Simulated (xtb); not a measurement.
# C3H7AlCl− (SMILES C=C[CH]([AlH3-])Cl): GFN1-xTB

Aim: the vertical singlet–triplet gap of C3H7AlCl− at GFN1-xTB, from 2 runs. 

Program for the calculation: xtb 6.7.1.

3 further runs of the same task are left out: 3 set aside as unsound or not needed.

### 1 The system as given

The species is C3H7AlCl− (12 atoms), meant as a singlet with charge -1. SMILES: `C=C[CH]([AlH3-])Cl`. The shape comes from GFN2-xTB, which is rough for such elements, and wasn't checked as a minimum. This is one conformer, not always the lowest.

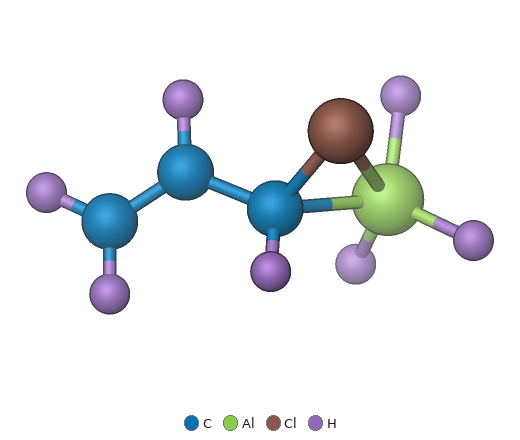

Viewed from a chosen angle; carbon blue, aluminium green, chlorine brown, hydrogen purple.

### 2 Energy and gradient at GFN1-xTB

Contents of geom.xyz:

```xyz
12

C     -1.63351    -0.29179     1.52858
C     -1.11213    -0.37743     0.30534
C     -0.13756     0.54113    -0.25079
Al     1.81711    -0.02067    -0.83375
Cl    -0.38338     0.76624    -2.01547
H     -1.39683     0.53228     2.18400
H     -2.25454    -1.06903     1.94416
H     -1.35910    -1.23299    -0.31375
H     -0.23440     1.54077     0.18724
H      2.48156    -0.37638     0.57919
H      1.73579    -1.28746    -1.80750
H      2.47699     1.27533    -1.50724
```

Command:

```
$ xtb geom.xyz --grad -c -1 --gfn 1 --parallel 1 > out.txt
```

Standard output:

```text
* xtb version 6.7.1
[...]
          :  # basis functions                  46          :
[...]
          :  # electrons                        30          :
[...]
          :  Hamiltonian                  GFN1-xTB          :
[...]
          :  net charge                         -1          :
          :  unpaired electrons                  0          :
[...]
   *** convergence criteria satisfied after 10 iterations ***
[...]
         ::                     SUMMARY                     ::
         :::::::::::::::::::::::::::::::::::::::::::::::::::::
         :: total energy             -15.858576826983 Eh    ::
         :: gradient norm              0.034411924040 Eh/a0 ::
         :: HOMO-LUMO gap              3.600664680379 eV    ::
         ::.................................................::
         :: SCC energy               -16.008905785538 Eh    ::
         :: -> electrostatic           0.097250679577 Eh    ::
         :: repulsion energy           0.154853331850 Eh    ::
         :: dispersion energy         -0.004524373294 Eh    ::
         :: halogen bond corr.         0.000000000000 Eh    ::
         :: add. restraining           0.000000000000 Eh    ::
         :: total charge              -1.000000000000 e     ::
         :::::::::::::::::::::::::::::::::::::::::::::::::::::
[...]
        15        2.0000           -0.2021733              -5.5014 (HOMO)
        16                         -0.0698513              -1.9008 (LUMO)
[...]
     #   Z sym  total        # sym  WBO       # sym  WBO       # sym  WBO
 ---------------------------------------------------------------------------
     1   6 C    3.952 --     2 C    1.807     7 H    0.981     6 H    0.977
     2   6 C    3.991 --     1 C    1.807     3 C    1.167     8 H    0.965
     3   6 C    3.648 --     2 C    1.167     9 H    0.964     5 Cl   0.833
                             4 Al   0.518
     4  13 Al   3.477 --    11 H    0.866    12 H    0.864    10 H    0.839
                             3 C    0.518     5 Cl   0.294
     5  17 Cl   1.202 --     3 C    0.833     4 Al   0.294
     6   1 H    1.007 --     1 C    0.977
     7   1 H    1.010 --     1 C    0.981
     8   1 H    1.010 --     2 C    0.965
     9   1 H    1.015 --     3 C    0.964
    10   1 H    0.955 --     4 Al   0.839
    11   1 H    0.959 --     4 Al   0.866
[...]
          | TOTAL ENERGY              -15.858576826983 Eh   |
          | GRADIENT NORM               0.034411924040 Eh/α |
          | HOMO-LUMO GAP               3.600664680379 eV   |
           -------------------------------------------------
[...]
```

Standard error:

```text
normal termination of xtb
```

Wall time 0.029 s (1 thread of Intel Xeon 6975P-C (Granite Rapids), shared host).

### 3 The triplet, same level

Contents of struc.xyz:

```xyz
12

C     -1.63351    -0.29179     1.52858
C     -1.11213    -0.37743     0.30534
C     -0.13756     0.54113    -0.25079
Al     1.81711    -0.02067    -0.83375
Cl    -0.38338     0.76624    -2.01547
H     -1.39683     0.53228     2.18400
H     -2.25454    -1.06903     1.94416
H     -1.35910    -1.23299    -0.31375
H     -0.23440     1.54077     0.18724
H      2.48156    -0.37638     0.57919
H      1.73579    -1.28746    -1.80750
H      2.47699     1.27533    -1.50724
```

Command:

```
$ xtb struc.xyz --grad --gfn1 -c -1 -u 2 --json > xtb.out 2> xtb.err
```

Standard output, cut to the lines that bear on the results:

```text
* xtb version 6.7.1
[...]
[WARNING] Please study the warnings concerning your input carefully
-1- prog_main_parseArguments: The use of '--gfn1' is discouraged, please use '--gfn 1' next time
########################################################################
[...]
          :  # basis functions                  46          :
[...]
          :  # electrons                        30          :
[...]
          :  Hamiltonian                  GFN1-xTB          :
[...]
          :  net charge                         -1          :
          :  unpaired electrons                  2          :
[...]
   *** convergence criteria satisfied after 10 iterations ***
[...]
         ::                     SUMMARY                     ::
         :::::::::::::::::::::::::::::::::::::::::::::::::::::
         :: total energy             -15.714341160680 Eh    ::
         :: gradient norm              0.193042581955 Eh/a0 ::
         :: HOMO-LUMO gap              1.099068385814 eV    ::
         ::.................................................::
         :: SCC energy               -15.864670119235 Eh    ::
         :: -> electrostatic           0.095990454007 Eh    ::
         :: repulsion energy           0.154853331850 Eh    ::
         :: dispersion energy         -0.004524373294 Eh    ::
         :: halogen bond corr.         0.000000000000 Eh    ::
         :: add. restraining           0.000000000000 Eh    ::
         :: total charge              -1.000000000000 e     ::
         :::::::::::::::::::::::::::::::::::::::::::::::::::::
[...]
        16        1.0000           -0.0517628              -1.4085 (HOMO)
        17                         -0.0113728              -0.3095 (LUMO)
[...]
          | TOTAL ENERGY              -15.714341160680 Eh   |
          | GRADIENT NORM               0.193042581955 Eh/α |
          | HOMO-LUMO GAP               1.099068385814 eV   |
           -------------------------------------------------
[...]
```

Standard error:

```text
normal termination of xtb
```

It took 0.029 s on 1 thread of Intel Xeon 6975P-C (Granite Rapids), shared host.

### 4 What came out

Level: GFN1-xTB.

| quantity | value |
| --- | --- |
| singlet: total energy | -15.85858 Eh |
| singlet: HOMO energy | -5.50 eV |
| singlet: LUMO energy | -1.90 eV |
| singlet: HOMO–LUMO gap | 3.60 eV |
| singlet: dispersion energy | -11.88 kJ/mol |
| singlet: largest force on an atom | 1.422 eV/Å |
| triplet: total energy | -15.71434 Eh |
| triplet: HOMO energy (partly filled) | -1.41 eV |
| triplet: LUMO energy | -0.31 eV |
| triplet: dispersion energy | -11.88 kJ/mol |
| triplet: largest force on an atom | 6.417 eV/Å |
| vertical energy of the triplet above the singlet | 3.925 eV |

**Reading.** The method runs without spin polarisation, so open shells lack the exchange term that lowers high spin: such gaps come out too high and can have the wrong sign. The largest force (singlet) is 1.42 eV/Å: the shape isn't a stationary point for this species at this level. At this shape the triplet lies 3.92 eV (379 kJ/mol) above the singlet. For an anion a state so high probably lies above electron detachment. Mulliken charges (singlet) run from -0.22 on H10 to +0.07 on Al4. Mulliken charges (triplet) run from -0.21 on H12 to +0.10 on Al4.
